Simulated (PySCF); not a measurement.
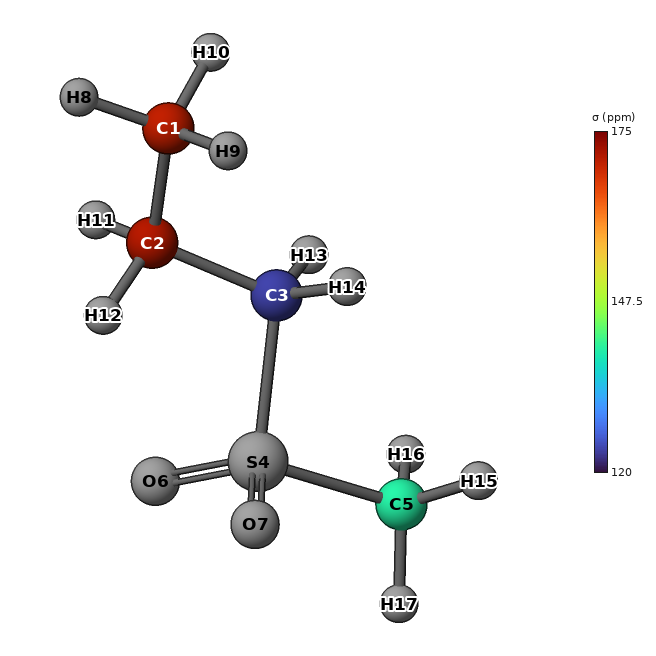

Atoms are coloured by their isotropic NMR shieldings (C only, the others grey). Geometry: an image of a reaction path computed with GFN2-xTB, not a minimum. Method: GIAO PBE0/pcSseg-1 NMR shielding, non-relativistic, gas phase (PySCF 2.14.0).

Which C atom is the most shielded (lowest chemical shift)?

Answer. C2 (171.1 ppm).

Which C atom is the least shielded (highest chemical shift)?

Answer. C3 (123.8 ppm).

How wide is the range of C shifts?

Answer. 47.3 ppm.

Give the isotropic NMR shieldings of the C atoms atom by atom.

| atom | σ (ppm) |
| --- | --- |
| C1 | 170.2 |
| C2 | 171.1 |
| C3 | 123.8 |
| C5 | 139.8 |

Time and hardware: the PBE0/pcSseg-1 NMR shielding run behind this (17 atoms in its input) needed 50 s of wall time on one thread of Intel Xeon at 2.5 GHz, with a peak memory of 0.82 GiB. The host was shared, so the time is rough.
